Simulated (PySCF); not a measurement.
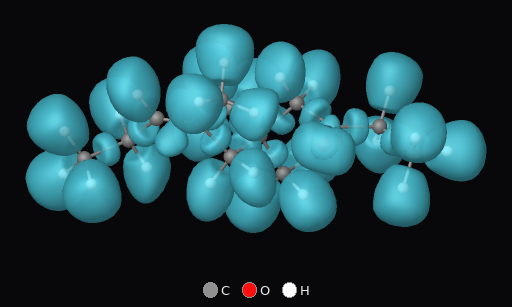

C13H24O (SMILES CC/C=C(/C)CC(C)(C)CC(=O)CC). Isosurface of the ELF at 0.75 (cyan), seen from one side. Only the valence region is drawn (cores and ρ < 0.01 e/Å³ removed).

Geometry: GFN2-xTB.

The calculation used PySCF, wB97X-D/6-31G*, SCF density, gas phase, non-relativistic.

```xyz
38

C    -4.7306   -1.2672    0.5125
C    -3.4125   -1.0663   -0.2344
C    -2.8460    0.2918    0.0411
C    -1.6123    0.6245    0.4090
C    -1.2872    2.0756    0.6646
C    -0.5004   -0.3632    0.6407
C     0.4619   -0.5850   -0.5472
C    -0.3210   -0.9164   -1.8188
C     1.3835   -1.7611   -0.2076
C     1.3280    0.6653   -0.8324
C     2.2900    1.0004    0.2862
O     1.9282    1.3685    1.3772
C     3.7534    0.8513   -0.0740
C     4.6779    1.1443    1.0994
H    -5.4595   -0.5175    0.2119
H    -4.5726   -1.1802    1.5853
H    -5.1434   -2.2517    0.3023
H    -3.5975   -1.1651   -1.3093
H    -2.7130   -1.8510    0.0540
H    -3.5714    1.0899   -0.0737
H    -2.0502    2.5288    1.2954
H    -1.2629    2.6421   -0.2676
H    -0.3267    2.1787    1.1606
H    -0.9267   -1.3337    0.9001
H     0.0882   -0.0244    1.4949
H    -0.9856   -0.0989   -2.0852
H     0.3584   -1.0974   -2.6494
H    -0.9215   -1.8095   -1.6701
H     1.9187   -1.5761    0.7215
H     2.1092   -1.9227   -1.0029
H     0.8047   -2.6747   -0.0899
H     0.6626    1.5162   -0.9771
H     1.8854    0.4997   -1.7557
H     3.9122   -0.1639   -0.4451
H     3.9603    1.5352   -0.9020
H     5.7185    1.0322    0.8052
H     4.4695    0.4633    1.9208
H     4.5199    2.1586    1.4566
```

### Identify the bonds, lone pairs and shells in this picture.

The surface consists of twelve regions between bonded C–C atoms (shared pairs), 24 regions around hydrogen nuclei and one region on O in which the atom's valence shell and bonds are merged.

Values along some short contacts:
C–O (1.21 Å): the ELF peaks at about 0.85 between the atoms: a multiple bond. C–C (1.33 Å): the ELF peaks at about 0.95 between the atoms; a multiple bond.

The wB97X-D/6-31G* NMR shielding run behind this (38 atoms in its input) took 2.5 min of wall time on one thread of Arm Neoverse V1, with a peak memory of 1.6 GiB. The host was shared with other jobs, which can slow a run.
